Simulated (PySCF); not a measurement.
**Run report: C7H10OSi, excited-state calculation**

System: C7H10OSi.
Method: TDDFT wB97X-D/def2-SVPD, vertical, IEF-PCM water (non-equilibrium linear response), core orbitals frozen in the response (PySCF 2.14.0).

The geometry comes from this level: PBE0-D3(BJ)/def2-SVP. It belongs to a series of runs on one base structure; here: solvent water.

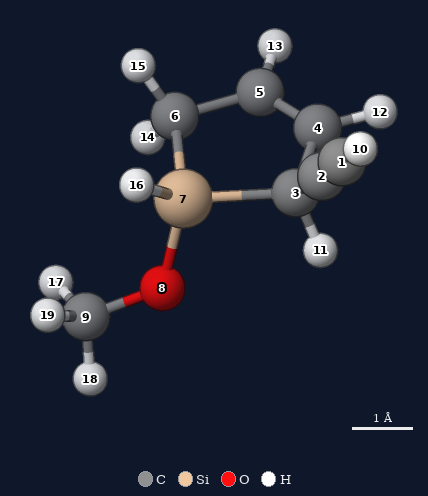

Fig. 1: The structure as given in the input (ball-and-stick view, seen at a tilt; atoms are numbered from 1 in the order of the input).

**Results in brief**

| quantity | value |
| --- | --- |
| outcome | converged |
| total energy | −636.981999 hartree |
| HOMO | −9.02 eV |
| LUMO | 1.92 eV |
| dipole moment | 2.65 D |
| mean polarisability | 146.26 a.u. |
| lowest excitation | 6.28 eV |
| hardware | 1 CPU thread, shared host |
| wall time | 2.5 min |
| peak memory | 1.3 GiB |

**Input file**
```
{"job": {"kind": "uv", "xc": "wB97X-D", "basis": "def2-SVPD", "solvent": "water", "nstates": 6, "ntriplets": 0}, "charge": 0, "multiplicity": 1}
C     -2.878797    -0.162612    -2.764549
C     -2.113463    -0.468445    -1.875198
C     -1.193557    -0.801820    -0.801289
C     -1.818334    -0.734956     0.579151
C     -1.282569     0.073162     1.503941
C     -0.077913     0.909525     1.161754
Si     0.278541     0.396804    -0.623589
O      1.672835    -0.498436    -0.791093
C      2.971363     0.021359    -0.763640
H     -3.555680     0.102079    -3.554809
H     -0.774187    -1.809590    -0.985575
H     -2.701000    -1.347088     0.789926
H     -1.717588     0.129889     2.508205
H      0.772802     0.684294     1.829355
H     -0.286107     1.987103     1.281041
H      0.291048     1.526439    -1.600397
H      3.225870     0.456600     0.221039
H      3.684175    -0.792629    -0.965428
H      3.121792     0.803183    -1.531119
```

The first line tells a small driver script what to run in PySCF; the rest is the geometry in Å.

Launched with:
```bash
OMP_NUM_THREADS=1 python <driver script> task.json out
```

**What the program printed**
```
coarse grid: 16512 points
cycle   1  E = -636.7852063547  dE =  1.346e+00  |g| = 6.649e-01  |ddm| = 9.367e+00
cycle   2  E = -636.7784891936  dE =  6.717e-03  |g| = 7.510e-01  |ddm| = 2.044e+00
cycle   3  E = -636.8801864136  dE = -1.017e-01  |g| = 7.207e-02  |ddm| = 8.281e-01
cycle   4  E = -636.8813789578  dE = -1.193e-03  |g| = 2.517e-02  |ddm| = 2.930e-01
cycle   5  E = -636.8815615524  dE = -1.826e-04  |g| = 6.493e-03  |ddm| = 1.367e-01
cycle   6  E = -636.8815722061  dE = -1.065e-05  |g| = 2.969e-03  |ddm| = 2.627e-02
cycle   7  E = -636.8815746277  dE = -2.422e-06  |g| = 8.520e-04  |ddm| = 1.260e-02
final grid: 155312 points
cycle   8  E = -636.9819943321  dE = -1.184e-04  |g| = 4.087e-03  |ddm| = 2.898e-01
cycle   9  E = -636.9819973410  dE = -3.009e-06  |g| = 2.760e-03  |ddm| = 2.861e-02
cycle  10  E = -636.9819990173  dE = -1.676e-06  |g| = 6.643e-04  |ddm| = 6.644e-03
cycle  11  E = -636.9819991131  dE = -9.577e-08  |g| = 3.618e-04  |ddm| = 2.545e-03
cycle  12  E = -636.9819991430  dE = -2.995e-08  |g| = 5.691e-05  |ddm| = 8.267e-04
cycle  13  E = -636.9819991445  dE = -1.467e-09  |g| = 2.956e-05  |ddm| = 3.033e-04
cycle  14  E = -636.9819991448  dE = -3.115e-10  |g| = 1.127e-05  |ddm| = 1.020e-04
```

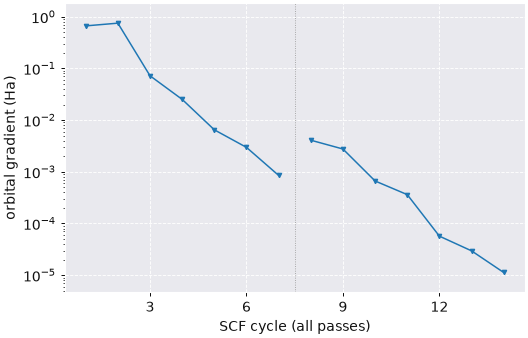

Fig. 2: Convergence of the self-consistent field: orbital gradient against the SCF cycle. The dotted line marks the change from a coarse to the final integration grid. The first 7 cycles use a coarse grid, the final grid takes over at cycle 8, and the field converges after 14 cycles in all.

```
converged SCF energy = -636.9819991448

Static polarisability (au): isotropic 146.260, principal 125.045 138.238 175.497

Singlet excitations
state   eV       nm        f      main configurations
  1   6.2763    197.5   0.02012   H->L 0.41, H->L+5 0.11, H-1->L 0.10
  2   6.6895    185.3   0.00511   H-2->L 0.17, H->L+3 0.14, H->L+4 0.13
  3   6.8055    182.2   0.07306   H->L 0.24, H-2->L+4 0.20, H-2->L+3 0.10
  4   6.9932    177.3   0.07868   H->L 0.23, H-2->L+4 0.13, H->L+5 0.12
  5   7.0909    174.8   0.04763   H->L+1 0.51, H-1->L 0.19
  6   7.1313    173.9   0.17108   H-1->L 0.52, H->L+1 0.19
```

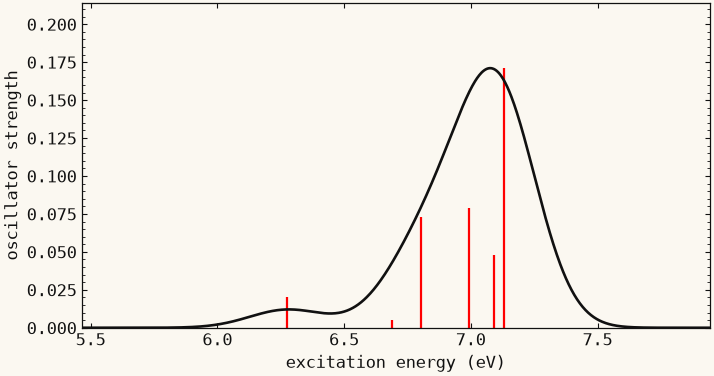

Fig. 3: Computed excitations as sticks (degenerate states added up, dark ones marked on the axis), with a Gaussian envelope of 0.35 eV full width at half maximum, scaled to the tallest. Of the 6 states the lowest lies at 6.28 eV (f = 0.020); the strongest line is at 7.13 eV, or 174 nm (f = 0.171).

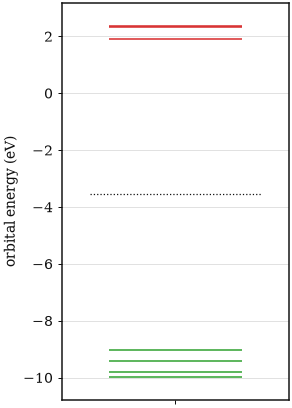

Fig. 4: Orbital energies near the frontier; the dotted line parts filled from empty levels, and levels within 0.02 eV of each other stand side by side. Highest filled −9.02 eV, lowest empty 1.92 eV, 10.94 eV apart.

Hardware: one thread of Intel Xeon at 2.5 GHz. The machine was shared with other jobs.
